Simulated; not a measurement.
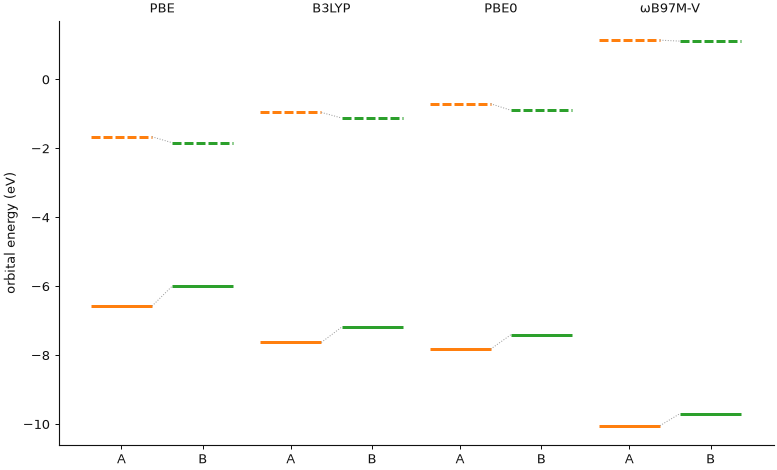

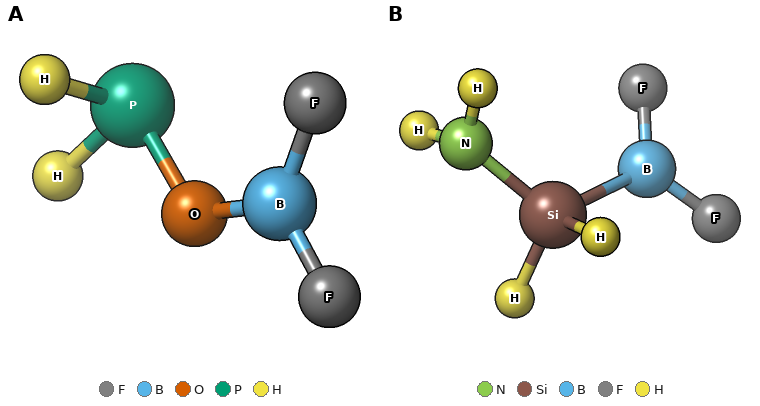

One change: A, BPH₂OF₂ (SMILES FB(F)OP), becomes B, BSiNH₄F₂ (SMILES N[SiH2]B(F)F). PH₂O (bound through O) on B is replaced by SiNH₄ (bound through Si). HOMO (solid) and LUMO (dashed) computed in def2-TZVPP at PBE0-D4/def2-TZVP geometries, both minima by their frequencies, gas phase. Empty levels above zero depend strongly on the basis.

Q: What does the change do to HOMO and LUMO?

A: PBE: the HOMO rises by 0.58 eV, the LUMO falls by 0.17 eV, and the separation goes from 4.91 to 4.16 eV. B3LYP: the HOMO rises by 0.44 eV, the LUMO falls by 0.16 eV, and the separation goes from 6.68 to 6.07 eV. PBE0: the HOMO rises by 0.42 eV, the LUMO falls by 0.19 eV, and the separation goes from 7.12 to 6.51 eV. ωB97M-V: the HOMO rises by 0.35 eV, the LUMO falls by 0.03 eV, and the separation goes from 11.19 to 10.80 eV.

Q: Do the functionals agree on the effect?

A: They agree on the direction for both levels; the HOMO shift lies between 0.35 and 0.58 eV and the LUMO shift between −0.19 and −0.03 eV, while the separations themselves differ by up to 6.6 eV between functionals.

Note: one conformer of each flexible molecule.
